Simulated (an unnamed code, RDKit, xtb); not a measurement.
# Isomers of C3H5BrOSi, a sample narrowed down

A sample of isomers of C3H5BrOSi is drawn. Aim: find which of them has the lowest free energy at 298.15 K, then its properties. The sample is small against all isomers, and the most stable one of this formula need not be in it.

Plan: many cheap relaxations first (GFN2-xTB), then density-functional screening, relaxation at B3LYP/def2-SVP, vibrations (at GFN2-xTB) and a final energy. The numbers are computed, not measured.

1 further run of the same task is left out (set aside as unsound or not needed).

**1. Drawing up candidates**

Isomers were taken from a list of plausible structures; this is a sample, not all of them. That gives 7 candidates.

```tsv
label	SMILES	spin
c104	BrC1=COC[SiH2]1	singlet
c301	BrCC1=C[SiH2]O1	singlet
c358	Br[SiH2]OC1=CC1	singlet
c664	BrC1=C[SiH2]OC1	singlet
c687	C#C[C@H](Br)[SiH2]O	singlet
c710	C=CC(=O)[SiH2]Br	singlet
c991	C=C(Br)[SiH2]C=O	singlet
```

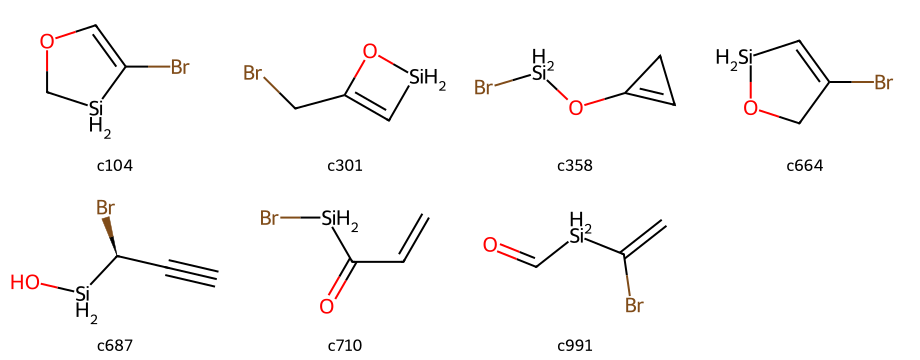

Structural formulas of the candidates.

Candidates are built by distance geometry, with a force field where one applies, in up to four conformers (letters a to d).

**2. First filter: tight binding**

All 12 starts are relaxed the same way. One of them, c687b (taken from a list of plausible isomers, embedded by distance geometry and MMFF94), in full:

File start.xyz:

```xyz
11
c687b
C     -1.696852     0.532281    -1.426252
C     -0.556358     0.059879    -1.372377
C      0.757356    -0.472432    -1.375990
Br     1.135960    -1.494915    -3.000620
O      2.641857    -2.161618     0.178172
Si     1.075244    -1.626061     0.105775
H     -2.695428     0.937967    -1.459584
H      1.485169     0.314108    -1.399728
H      0.829853    -0.883474     1.351089
H      0.154534    -2.818300     0.115955
H      3.311439    -1.555755     0.563256
```

The run is started by

```bash
$ xtb start.xyz --gfn 2 --opt
```

The log of the run, shortened:

```text
* xtb version 6.7.1
[...]
          :  # basis functions                  41          :
[...]
          :  # electrons                        34          :
[...]
          :  Hamiltonian                  GFN2-xTB          :
[...]
          :  net charge                          0          :
          :  unpaired electrons                  0          :
[...]
   *** convergence criteria satisfied after 16 iterations ***
[...]
   *** GEOMETRY OPTIMIZATION CONVERGED AFTER 53 ITERATIONS ***
[...]
   *** convergence criteria satisfied after 3 iterations ***
[...]
         ::                     SUMMARY                     ::
         :::::::::::::::::::::::::::::::::::::::::::::::::::::
         :: total energy             -18.824099551437 Eh    ::
         :: gradient norm              0.000467392331 Eh/a0 ::
         :: HOMO-LUMO gap              4.137014657044 eV    ::
         ::.................................................::
         :: SCC energy               -19.067198885805 Eh    ::
         :: -> isotropic ES            0.043357198771 Eh    ::
         :: -> anisotropic ES          0.001473396815 Eh    ::
         :: -> anisotropic XC          0.006553313794 Eh    ::
         :: -> dispersion             -0.008449435865 Eh    ::
         :: repulsion energy           0.243099334368 Eh    ::
         :: add. restraining           0.000000000000 Eh    ::
         :: total charge              -0.000000000000 e     ::
         :::::::::::::::::::::::::::::::::::::::::::::::::::::
[...]
        17        2.0000           -0.3893572             -10.5949 (HOMO)
        18                         -0.2373247              -6.4579 (LUMO)
[...]
     #   Z          covCN         q      C6AA      α(0)
     1   6          1.909    -0.105    34.013     9.419
     2   6          2.078    -0.034    31.833     9.115
     3   6          3.682    -0.034    21.392     6.623
     4  35          1.156    -0.229   191.457    22.310
     5   8          1.576    -0.454    21.970     6.325
     6  14          3.657     0.536    96.594    18.840
     7   1          0.928     0.079     1.991     2.206
     8   1          0.926     0.050     2.326     2.385
     9   1          0.921    -0.069     4.578     3.346
    10   1          0.919    -0.067     4.540     3.332
    11   1          0.809     0.327     0.643     1.260
[...]
     #   Z sym  total        # sym  WBO       # sym  WBO       # sym  WBO
 ---------------------------------------------------------------------------
     1   6      3.973 --     2      2.848     7      0.971
     2   6      3.979 --     1      2.848     3      1.112
     3   6      3.902 --     2      1.112     8      0.961     4      0.922
                             6      0.772
     4  35      1.031 --     3      0.922
     5   8      2.222 --     6      1.248    11      0.868
     6  14      3.848 --     5      1.248    10      0.884     9      0.883
                             3      0.772
     7   1      0.994 --     1      0.971
     8   1      0.998 --     3      0.961
     9   1      0.995 --     6      0.883
    10   1      0.995 --     6      0.884
    11   1      0.893 --     5      0.868
[...]
molecular dipole:
                 x           y           z       tot (Debye)
 q only:        0.034      -0.199       0.884
   full:       -0.260       0.217       0.868       2.369
molecular quadrupole (traceless):
[...]
          | TOTAL ENERGY              -18.824099551437 Eh   |
          | GRADIENT NORM               0.000467392331 Eh/α |
          | HOMO-LUMO GAP               4.137014657044 eV   |
           -------------------------------------------------
[...]
```

**3. What the search left**

12 of the 12 relaxations converged. 12 distinct structures remain:

```tsv
label	start	SMILES after	spin	energy (kcal/mol)
c664a	drawn	BrC1=C[SiH2]OC1	singlet	0.0
c358a	drawn	Br[SiH2]OC1=CC1	singlet	7.2
c358b	drawn	Br[SiH2]OC1=CC1	singlet	7.6
c358d	drawn	Br[SiH2]OC1=CC1	singlet	7.7
c358c	drawn	Br[SiH2]OC1=CC1	singlet	8.7
c710b	drawn	C=CC(=O)[SiH2]Br	singlet	22.1
c710a	drawn	C=CC(=O)[SiH2]Br	singlet	22.5
c301a	drawn	[Br][CH2][C]1[CH][SiH2][O]1 ‡	singlet	24.0
c687b	drawn	C#C[C@H](Br)[SiH2]O	singlet	30.6
c687a	drawn	C#C[C@H](Br)[SiH2]O	singlet	30.7
c104a	drawn	BrC1=COC[SiH2]1	singlet	35.5
c991a	drawn	C=C(Br)[SiH2]C=O	singlet	68.1
```

‡ marks the bonded skeleton alone, with all bonds drawn single: no Lewis structure was assigned that passes a check against the bond lengths.

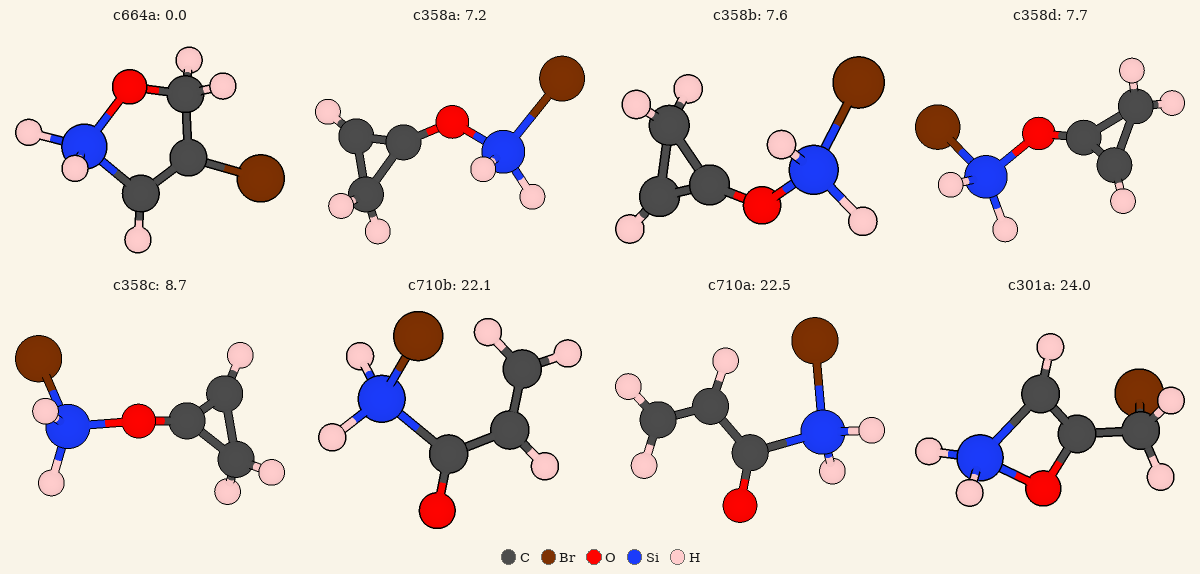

The 8 lowest minima that did not fall apart, with their GFN2-xTB energies in kcal/mol.

**4. Screening with a density functional**

A choice of the minima (the low ones first, few conformers of a pattern, up to a cap) and the lowest that fell apart get a single point at r2SCAN-D4/def2-SVP on the tight-binding geometry, and one at HF/STO-3G for comparison. The lowest singlets are also tried as triplets at the same geometry (label ending in t). Within 30 kcal/mol but not screened, among others: c358d, c358c. The first, c664a:

File input.yaml:

```yaml
basis:
  gaussian: {orbitals: def2-SVP}
crystal:
  periodic: [false, false, false]
  atoms:
    - {symbol: C, position_ang: [-0.044230, -0.178449, -1.042460]}
    - {symbol: C, position_ang: [0.630543, 0.215660, -2.109471]}
    - {symbol: C, position_ang: [0.277028, 0.491995, 0.258267]}
    - {symbol: Br, position_ang: [-1.388928, -1.514786, -0.986834]}
    - {symbol: O, position_ang: [1.276984, 1.441942, 0.035131]}
    - {symbol: Si, position_ang: [1.810785, 1.559377, -1.514305]}
    - {symbol: H, position_ang: [0.483525, -0.192910, -3.091501]}
    - {symbol: H, position_ang: [1.504919, 2.884394, -2.039124]}
    - {symbol: H, position_ang: [3.215465, 1.175691, -1.581406]}
    - {symbol: H, position_ang: [0.629102, -0.240114, 0.996866]}
    - {symbol: H, position_ang: [-0.610368, 0.988394, 0.671434]}
hamiltonian: {xc: {name: r2SCAN}, dispersion: d4}
scf: {lower_state_search: off}
```

The run is started by

```bash
$ dft run input.yaml --threads 4 --pin off --max-ram 7830MiB --events-out events.jsonl --progress --plain --runs-dir runs
```

The log of the run, shortened:

```text
Warning: RAYON_NUM_THREADS=4 ignored (pool sized by the plan → 4); use --threads N
Functional definition: r2SCAN
  name "r2SCAN"
[...]
1448 factors; their error is unknown
[...]
mean field -83144.84071349 eV, -3055.5165386235 hartree, gradient 2.9e-6 eV, S^2 0.000000; 0 other end points of the search recorded, 0 dependent functions left out
reference -83144.84072357 eV, -3055.5165389939 hartree; 40, 40 occupied and 91, 91 virtual orbitals, 1448 factors
Total energy: -83144.91844949 eV, -3055.5193953689 hartree
Checks for a lower state left out: stability, starts, cluster_reference, orbital_swaps, neighbouring_geometries, increment
```

Wall time 2.2 s (4 threads of Arm Neoverse V1, shared host); peak memory 0.19 GiB.

Relative energies in kcal/mol, each column from its lowest structure that stays in one piece:

```tsv
label	SMILES	spin	GFN2-xTB	HF/STO-3G	r2SCAN-D4/def2-SVP
c664a	BrC1=C[SiH2]OC1	singlet	0.0	0.0	0.0
c710b	C=CC(=O)[SiH2]Br	singlet	22.1	17.9	3.0
c710a	C=CC(=O)[SiH2]Br	singlet	22.5	17.1	3.0
c301a	[Br][CH2][C]1[CH][SiH2][O]1 ‡	singlet	24.0	29.2	20.3
c358b	Br[SiH2]OC1=CC1	singlet	7.6	40.0	21.6
c358a	Br[SiH2]OC1=CC1	singlet	7.2	40.8	23.4
c710bt	C=CC(=O)[SiH2]Br	triplet	–	–	52.9
c664at	BrC1=C[SiH2]OC1	triplet	–	–	94.3
```

‡ marks the bonded skeleton alone, with all bonds drawn single: no Lewis structure was assigned that passes a check against the bond lengths.

Measured from c664a, GFN2-xTB misplaces c710a by 19 kcal/mol against r2SCAN-D4/def2-SVP, so minima dropped on its energies alone could hide the lowest isomer.

**5. Refinement at B3LYP/def2-SVP**

3 candidates are relaxed at B3LYP/def2-SVP (chosen among the lowest in one piece, one conformer a pattern). The first, c664a:

File input.yaml:

```yaml
crystal:
  periodic: [false, false, false]
  atoms:
    - symbol: C
      position_ang: [-0.044230, -0.178449, -1.042460]
    - symbol: C
      position_ang: [0.630543, 0.215660, -2.109471]
    - symbol: C
      position_ang: [0.277028, 0.491995, 0.258267]
    - symbol: Br
      position_ang: [-1.388928, -1.514786, -0.986834]
    - symbol: O
      position_ang: [1.276984, 1.441942, 0.035131]
    - symbol: Si
      position_ang: [1.810785, 1.559377, -1.514305]
    - symbol: H
      position_ang: [0.483525, -0.192910, -3.091501]
    - symbol: H
      position_ang: [1.504919, 2.884394, -2.039124]
    - symbol: H
      position_ang: [3.215465, 1.175691, -1.581406]
    - symbol: H
      position_ang: [0.629102, -0.240114, 0.996866]
    - symbol: H
      position_ang: [-0.610368, 0.988394, 0.671434]
basis:
  gaussian:
    orbitals: def2-SVP
hamiltonian:
  xc: {name: B3LYP}
scf:
  lower_state_search: off
relax:
  f_tol: 0.006
```

The run is started by

```bash
$ dft run input.yaml --threads 4 --pin off --max-ram 7830MiB --events-out events.jsonl --progress --plain --runs-dir runs
```

The log of the run, shortened:

```text
Warning: RAYON_NUM_THREADS=4 ignored (pool sized by the plan → 4); use --threads N
[...]
Functional definition: B3LYP
  name "B3LYP"
[...]
1413 factors; integrals over basis functions are off by at most 5.7e-4 eV
[...]
mean field -83149.90778946 eV, -3055.7027502308 hartree, gradient 7.5e-6 eV, S^2 0.000000; 0 other end points of the search recorded, 0 dependent functions left out
[...]
reference -83149.90806636 eV, -3055.7027604069 hartree; 40, 40 occupied and 91, 91 virtual orbitals, 1413 factors
relax step   1: F+E_penalty+E_count = -83149.90778946 eV  Δ(F+E_penalty+E_count) = +0.000e0 eV  max|allowed force component| = 1.290e0 eV/Å  Δτ_max = 0.0000 Å  (15 SCF iters, accepted)
[...]
relax step   5: F+E_penalty+E_count = -83150.03372417 eV  Δ(F+E_penalty+E_count) = -3.830e-5 eV  max|allowed force component| = 2.840e-2 eV/Å  Δτ_max = 0.0020 Å  (14 SCF iters, accepted)
[...]
Atom 2 at     0.266159     0.489845     0.293340 Å, force     0.005287     0.005780     0.001217 eV/Å
Atom 3 at    -1.392246    -1.521586    -1.002541 Å, force    -0.000142    -0.000103    -0.000278 eV/Å
Atom 4 at     1.278884     1.452738     0.088406 Å, force    -0.002518    -0.002994    -0.000876 eV/Å
Atom 5 at     1.801350     1.549548    -1.514811 Å, force     0.000602     0.000109    -0.000998 eV/Å
Atom 6 at     0.469864    -0.212841    -3.109016 Å, force    -0.000824    -0.000725     0.000511 eV/Å
Atom 7 at     1.570486     2.904205    -2.092111 Å, force    -0.000140     0.000064     0.000401 eV/Å
Atom 8 at     3.251366     1.230043    -1.645463 Å, force    -0.000034     0.000174     0.000357 eV/Å
Atom 9 at     0.593978    -0.267248     1.030344 Å, force    -0.001277    -0.001304     0.000527 eV/Å
Atom 10 at    -0.645078     0.966013     0.701661 Å, force    -0.001516    -0.001075     0.000440 eV/Å
Dipole moment:    -0.002090    -0.039437    -0.139706 e Å
Checks for a lower state left out: stability, starts, cluster_reference, orbital_swaps, neighbouring_geometries, increment
```

Run time: 14 s. Hardware: 4 threads of Arm Neoverse V1, shared host; peak memory 0.32 GiB.

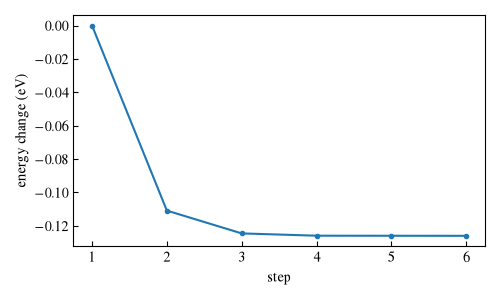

Energy along the run, all evaluated steps.

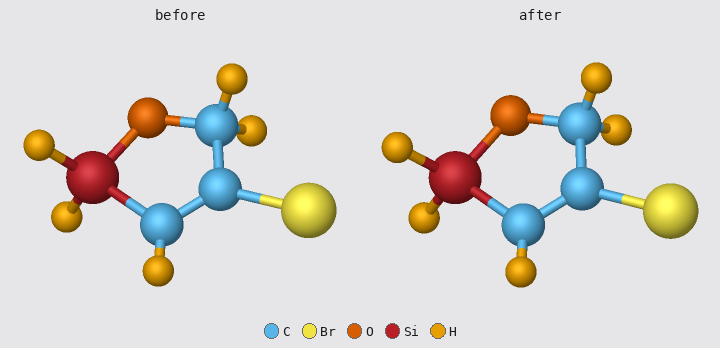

Before and after, at one scale.

After the run. Bond lengths: C1–C2 1.340 Å, C1–C3 1.517 Å, C1–Br4 1.904 Å, C3–O5 1.412 Å, C2–Si6 1.872 Å, O5–Si6 1.689 Å, C2–H7 1.091 Å, Si6–H8 1.491 Å, Si6–H9 1.491 Å, C3–H10 1.106 Å, C3–H11 1.106 Å. Some angles: C1–C2–Si6 105.2°, C2–C1–C3 118.4°, C2–C1–Br4 125.4°, C3–C1–Br4 116.2°, C1–C3–O5 108.6°, C3–O5–Si6 113.5°, C2–Si6–O5 94.2°, C1–C2–H7 122.9°, Si6–C2–H7 131.9°, C1–C3–H10 110.1°.

(Continued in part 2 of 2.)
